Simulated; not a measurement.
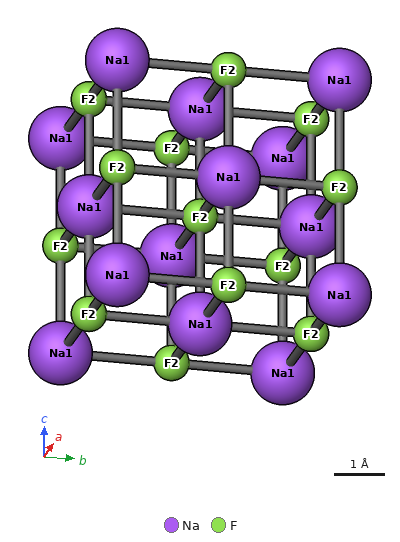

The input geometry (ball-and-stick view of the cell 4 times as large as that of the calculation, set on its symmetry axes, seen at an oblique angle; atoms are numbered from 1 in the order of the input).

NaF: single-point calculation

The run: single-point calculation of NaF (2 atoms in the cell). Method and program: DFT, PBEsol, plane waves, PAW, no spin polarisation.

The structure was built on a prototype by a generator. Some settings of this run were made unusual or wrong on purpose. The geometry comes from this level: r2SCAN. Figures and captions count atoms from 1; the log counts them from 0 in places.

Input:
```yaml
crystal:
  lattice:
    - [0.0, 2.2971680881, 2.2971680881]
    - [2.2971680881, 0.0, 2.2971680881]
    - [2.2971680881, 2.2971680881, 0.0]
  atoms:
    - { symbol: Na, position: [0.0, 0.0, 0.0] }
    - { symbol: F, position: [0.5, 0.5, 0.5] }
kpoints:
  mp_grid: { grid: [1, 1, 1] }
hamiltonian:
  xc: pbesol
scf:
  occupations: { method: fixed }
output:
  optics:
    e_range: [0, 15]
    de: 0.05
    sigma: 0.4
    scissors: 2.5
    scheme: fermi_dirac
    bands: { spectra_wanted_up_to: 15 }
```

Machine: 4 threads of Arm Neoverse V1, 24 GiB of memory available, shared host.

Launched with:
```bash
dft run input.yaml --threads 4 --pin off --max-ram 3686MiB --backend cpu --events-out ev --progress --plain --runs-dir out
```

What the program printed:
```
Engine: dft, aarch64-unknown-linux-gnu
Pseudopotentials: kind: paw
Pseudopotential: Na, paw, valence charge 9, recommended cutoff 420 eV (normal), Na.paw
Pseudopotential: F, paw, valence charge 7, recommended cutoff 420 eV (normal), F.paw
Functional definition: PBEsol
  exchange = pbesol_x
  correlation = pbesol_c
Crystal: 2 atoms, lattice volume = 24.244 Å³
Basis set: ecut = 420 eV, 459 PW (Γ)
Bands: 12, of which v1, the nominal top of the filled ones, is band 8 counted from 1 (7 counted from 0)
Symmetry: 48 space group operations
Space group: Fm-3m (ITA 225), of the structure as read, at distance tolerance 2.9e-5 Å
k-points: 1
Non-local potential: Na, projectors of the file, l = 0: 3, l = 1: 2, l = 2: 1
Non-local potential: F, projectors of the file, l = 0: 2, l = 1: 2, l = 2: 1
PAW form: soft (Blöchl's): semilocal exchange-correlation on the pseudo side does not see the compensation charge
PAW frozen core: Na, regenerated for the run's functional, and the local potential with it (the file was generated under x = pbe(κ = 0.804, μ = 0.2195149727645171), c = pbe(β = 0.06672455060314922))
PAW frozen core: F, regenerated for the run's functional, and the local potential with it (the file was generated under x = pbe(κ = 0.804, μ = 0.2195149727645171), c = pbe(β = 0.06672455060314922))
PAW one-centre angular grid: Na, 110 points (default); XC on 64 Gauss nodes
PAW one-centre angular grid: F, 110 points (default); XC on 64 Gauss nodes
Initial density: superposition of atomic densities (neutral atoms: chi_scale 0, normalization atom), corrected by the library's trained network
Initial wavefunctions: pseudopotential atomic-orbital guess
Functional: x = pbesol(κ = 0.804, μ = 0.12345679012345678), c = pbesol(β = 0.046)
SCF iter   1: F=—  HF=-2274.975511 eV  |F-HF|=—  |Δ(HF+E_count)|=         —  Δρ=7.31e-2  dr2=1.11e0  ethr=1.77e-3  ⟨swp⟩=5.0  Hψ=62  notcnv=0
preconditioner: auto → none  [insulator: Δε(μ)=6.157 eV  Ē_g=26.445 eV  n_scr=8 (ndim 8)  ℏωp=28.2 eV  f_vac=0.108  ε∞_Penn≈2.1]
SCF iter   2: F=—  HF=-2274.654382 eV  |F-HF|=—  |Δ(HF+E_count)|=   3.21e-1  Δρ=3.41e-2  dr2=9.29e-2  ethr=1.77e-3  ⟨swp⟩=2.0  Hψ=28  notcnv=0
SCF iter   3: F=—  HF=-2274.650961 eV  |F-HF|=—  |Δ(HF+E_count)|=   3.42e-3  Δρ=1.04e-2  dr2=1.37e-2  ethr=5.81e-4  ⟨swp⟩=2.0  Hψ=19  notcnv=0
SCF iter   4: F=—  HF=-2274.653225 eV  |F-HF|=—  |Δ(HF+E_count)|=   2.26e-3  Δρ=4.74e-4  dr2=2.57e-5  ethr=8.56e-5  ⟨swp⟩=2.0  Hψ=16  notcnv=0
SCF iter   5: F=—  HF=-2274.653230 eV  |F-HF|=—  |Δ(HF+E_count)|=   5.88e-6  Δρ=1.59e-4  dr2=2.62e-6  ethr=1.61e-7  ⟨swp⟩=2.0  Hψ=23  notcnv=0
SCF iter   6: F=—  HF=-2274.653213 eV  |F-HF|=—  |Δ(HF+E_count)|=   1.71e-5  Δρ=2.24e-5  dr2=5.52e-8  ethr=1.64e-8  ⟨swp⟩=2.0  Hψ=19  notcnv=0
SCF iter   7: F=—  HF=-2274.653215 eV  |F-HF|=—  |Δ(HF+E_count)|=   1.48e-6  Δρ=2.93e-6  dr2=7.25e-10  ethr=3.45e-10  ⟨swp⟩=2.0  Hψ=16  notcnv=0
SCF iter   8: F=—  HF=-2274.653215 eV  |F-HF|=—  |Δ(HF+E_count)|=  2.51e-10  Δρ=3.71e-7  dr2=1.75e-11  ethr=4.53e-12  ⟨swp⟩=2.0  Hψ=17  notcnv=0
SCF iter   9: F=-2274.653215 eV  HF=-2274.653215 eV  |F-HF|=9.09e-13  |Δ(HF+E_count)|=  3.82e-11  Δρ=2.96e-8  dr2=9.96e-14  ethr=1.00e-12  ⟨swp⟩=2.0  Hψ=24  notcnv=0
SCF 1 converged in 9 iterations: F = -2274.653215 eV  dr2 = 9.96e-14
  greatest PAW one-centre occupation: 1.001 electrons in one spin orbital (limit 2), on the Na atom at site 0 (counted from 0), in its partial waves of l = 1
```

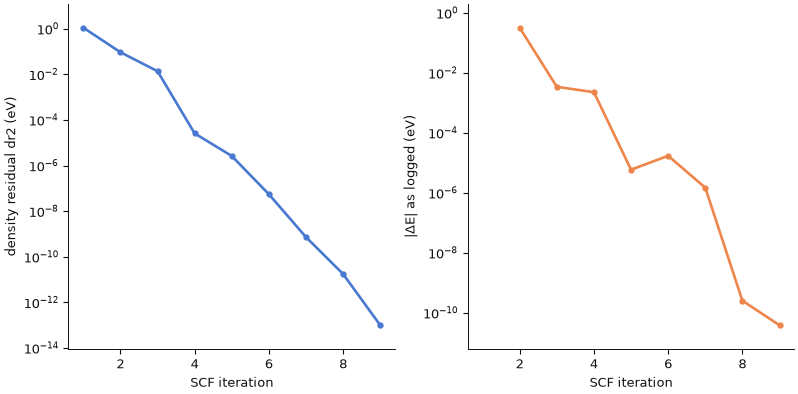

Convergence of the self-consistent field: density residual dr2 and size of the energy change against the SCF iteration. The residual falls at every step.

```
NSCF: frozen V_eff on 1 k-points
Optics k sum: 0 of 1 k-points
Optics k sum: 1 of 1 k-points
Optics k sum: 0 of 1 k-points
Optics k sum: 1 of 1 k-points
Optics k sum: 0 of 1 k-points
Optics k sum: 1 of 1 k-points
WARN: output.optics: on 301 of the rows wanted, those up to 15.000 eV, the energy-loss function is not bounded in the bands left out, and is left empty along some axis. In full: what the bands over the 16 summed would add to eps1, eps2 and the energy-loss function is held between a lower and an upper bound (2 Lanczos steps). eps1, eps2 and their loss function (loss_summed_bands) are given on every row as the summed bands alone make them. Along an axis, on a row where the two bounds hold the loss function to about 1 % of the greater of itself and 0.5 % of |1/eps|, its cell (loss_completed) is given, with the completed eps1 and eps2 that it is formed of (a cell that is left empty reads nan in the table and null in the record). The two bounds hold it so along every axis on no row up to 15.000 eV; on the 301 rows there, the lowest at 0.000 eV, those cells are left empty along some axis; the steps ended with no row wanted left that a further step could bound, as where the summed bands' own error is too great, or, of a sum inside the cells of its k-points, where these part, or are assumed to part, too far in what the bands left out add (a denser output.optics.nscf_kmesh narrows that). The run works to bound the rows up to 15.000 eV and no higher ones: a peak of the loss function over that energy may be left empty with no warning. To have the run work for it, set output.optics.bands.spectra_wanted_up_to to a higher energy. perfect_screening_sum, loss_f_sum_n_eff and, beside carriers, perfect_screening_limit are those of loss_summed_bands: over the bounded function the two sums would run over rows that are not all bounded, and lack what the bands left out lay past the top of the energy grid. Bounded is said of the bands left out alone, which are those that the basis at basis.ecutwfc holds: it says nothing of that cutoff, of the k-point mesh, of what the sum inside its cells errs by (eps2_relative_error), of the factors of all_electron_strengths, nor of how far the SCF is converged
SCF converged after 9 iterations
Free energy (F): -2274.653215 eV
Harris-Foulkes:  -2274.653215 eV  (|F-HF|=9.09e-13)
Internal energy: -2274.653215 eV  (E = F + TS)
E sigma→0 (E₀):  -2274.653215 eV
Fermi energy:    3.361478 eV
--- Per-component energies (eV) ---
  E_band       = -209.758805
  E_kinetic    = 339.226700
  E_local      = -1696.579267  (includes V_loc(G=0)·N_el)
  E_nonlocal   = 192.181190
  E_hartree    = 608.131655
  E_xc         = -119.077860
  E_vxc        = -153.684889  (∫ρ·V_xc dr)
  E_paw        = -449.414218  (= ΣΔE_a)
  E_vpaw       = -107.168082  (= ΣTr[D̂ρ^β])
  E_aug_tail   = 0.002223  (compensation charges beyond the density's cutoff)
  E_ewald      = -1149.220775
  E_core_change = 0.097136  (= ΣΔE_core)
  E_smearing   = -0.000000  (= −TS)
  E_closure    = -0.000000  (closes the sum)
  Σ components = -2274.653215   (vs F -2274.653215, Δ=0.00e0)
--- Band table (eV) ---
  k-point 0: bands = ["-45.8083", "-17.8232", "-17.8232", "-17.8232", "-15.6859", "3.3615", "3.3615", "3.3615", "8.3053", "20.7479", "20.7479", "20.7479"]
```

File optics_head.txt:
```
# E[eV]	eps2_xx	eps2_yy	eps2_zz	eps2_xy	eps2_xz	eps2_yz	eps1_xx	eps1_yy	eps1_zz	eps1_xy	eps1_xz	eps1_yz	loss_summed_bands_xx	loss_summed_bands_yy	loss_summed_bands_zz	eps1_completed_xx	eps1_completed_yy	eps1_completed_zz	eps2_completed_xx	eps2_completed_yy	eps2_completed_zz	loss_completed_xx	loss_co
# format = dft-optics/6
# eps_inf(xx yy zz) = 1.933369 1.933369 1.933369
# eps_inf_bands = summed_not_bounded
# eps_inf_summed_bands(xx yy zz) = 1.933369 1.933369 1.933369
# eps_inf_completed(xx yy zz) = withheld withheld withheld
# k_sum = mesh_cells
# eps2_relative_error = 0.0367
# eps_inf_relative_error = 0.3262
# f_sum_n_eff(xx yy zz) = 5.029121 5.029121 5.029121 of n_electrons = 16.000000
# f_sum_n_eff_momentum_only(xx yy zz) = 3.986888 3.986888 3.986888
# loss_f_sum_n_eff(xx yy zz) = 5.717190 5.717190 5.717190
# perfect_screening_sum(xx yy zz) = 0.482768 0.482768 0.482768
# perfect_screening_sum_on_rows(xx yy zz) = 0.482768 0.482768 0.482768
# the maxima of the summed bands' own loss function (the loss_summed_bands columns) are measured between the rows too: peak_sampling_summed_bands says what part of their heights the rows count for, and missed_extrema_summed_bands lists those of which they count for under four fifths, the half width
# peak_sampling_summed_bands_xx(least_part_sampled least_sampled_at_ev n_extrema n_missed) = 9.999049e-1 13.120132461894507 1 0
# peak_sampling_summed_bands_yy(least_part_sampled least_sampled_at_ev n_extrema n_missed) = 9.999049e-1 13.120132461894503 1 0
# peak_sampling_summed_bands_zz(least_part_sampled least_sampled_at_ev n_extrema n_missed) = 9.999049e-1 13.120132461894539 1 0
# peak_sampling_completed and missed_extrema_completed say the same of the loss function that is bounded in the bands left out (the loss_completed columns), of its maxima between two points that are bounded alone
# peak_sampling_completed_xx(least_part_sampled least_sampled_at_ev n_extrema n_missed) = none
# peak_sampling_completed_yy(least_part_sampled least_sampled_at_ev n_extrema n_missed) = none
# peak_sampling_completed_zz(least_part_sampled least_sampled_at_ev n_extrema n_missed) = none
# n_bands = 16
# n_bands_set_by = photon_energy
# the loss_summed_bands columns' heights are not shown to be converged in n_bands (drawn for output.optics.bands)
# valid_up_to_ev = 23.798628
# least_direct_gap_ev = 4.943823e0 at k(fractional) = 0.000000 0.000000 0.000000, k_point = 0, channel = 0, bands = 7 8 (counted from 0)
# evaluated_top_ev = 90.100000
# all_electron_strengths = true
# band_completion = completed
# the eps1, eps2 and loss_summed_bands columns, and eps_inf_summed_bands or eps1_interband_at_0, are the summed bands' own on every row. eps_inf is eps_inf_completed where that is given along all three axes. loss_summed_bands is the loss function of that eps1 and eps2 (beside carriers the total's).
# response = whole
# tolerance = 0.01
# method = lanczos_chains
# lanczos_steps = 2
# chains_run = together
# ended_by = wanted_rows_settled
# boundable_up_to_ev = 24.998628
# wanted_up_to_ev = 15.000000
# the run works to bound the rows up to wanted_up_to_ev and no higher ones, so that a peak of the completed columns over that energy may read nan with no warning: a higher spectra_wanted_up_to under output.optics.bands (a deck at auto types it in the place of auto) has the run work for it too
# bound_at_0(xx yy zz) = limited_by_mesh_spread limited_by_mesh_spread limited_by_mesh_spread
# rows_by_bound_xx(bounded bounds_too_wide limited_by_band_error limited_by_mesh_spread above_boundable_range not_finite) = 0 0 0 301 0 0
# rows_by_bound_yy(bounded bounds_too_wide limited_by_band_error limited_by_mesh_spread above_boundable_range not_finite) = 0 0 0 301 0 0
# rows_by_bound_zz(bounded bounds_too_wide limited_by_band_error limited_by_mesh_spread above_boundable_range not_finite) = 0 0 0 301 0 0
# bounded_ranges_ev_xx = none
# bounded_ranges_ev_yy = none
# bounded_ranges_ev_zz = none
```

Outcome:

| quantity | value |
| --- | --- |
| outcome | converged |
| space group (tolerance 0.01 Å) | Fm-3m (225) |
| electrons treated | 16 |
| free energy | −2274.6532 eV |
| Fermi energy | 3.361 eV |
| gap on the k-point mesh | 4.94 eV |
| wall time | 1.2 s (CPU time 2.7 s) |
| peak memory | 0.32 GiB |

Diagnosis:

Some settings of this run were drawn to be unusual or wrong. It converged; results that depend on the unusual settings are not reference values.
